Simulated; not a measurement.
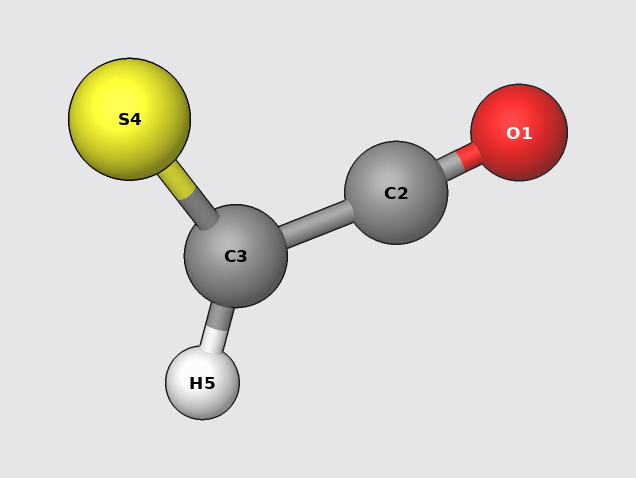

Atoms carry their numbers in the input. The species has charge +1 and is a spin singlet. The geometry was computed by an optimisation with PBE0-D4/def2-TZVP. No frequency run is at hand to confirm it as a minimum.

Estimate the angles O1–C2–C3, C2–C3–S4, C2–C3–H5, S4–C3–H5.

```csv
angle,degrees
O1–C2–C3,174.9
C2–C3–S4,110.8
C2–C3–H5,119.2
S4–C3–H5,130.1
```

Run time: the PBE0-D4/def2-TZVP run behind this (5 atoms in its input) took 19 s (wall time) on 2 threads of Arm Neoverse V1. The host was shared with other jobs. The program was a development build.
